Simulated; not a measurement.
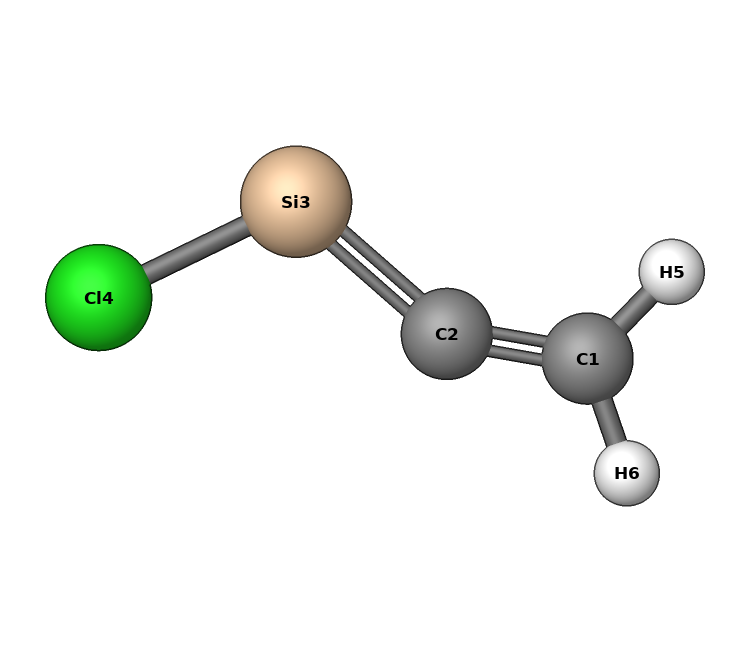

The questions are on Mulliken charges. The species has charge +1 and is a spin singlet. The computed structure is the end point of a PBE0-D4/def2-TZVP optimisation. No frequency run is at hand to confirm it as a minimum. Method: RKS PBE0-D4/def2-TZVP.

Give the Mulliken charges atom by atom.

```csv
atom,value (e)
C1,−0.15
C2,0.02
Si3,0.60
Cl4,0.03
H5,0.25
H6,0.25
```

Mulliken values depend strongly on the basis set and can even reverse the polarity of a bond.

Cost: the PBE0-D4/def2-TZVP relaxation behind this (6 atoms in its input) took 33 s of wall time on 2 threads of Intel Xeon 6975P-C. The host was shared, and the program was a development build.
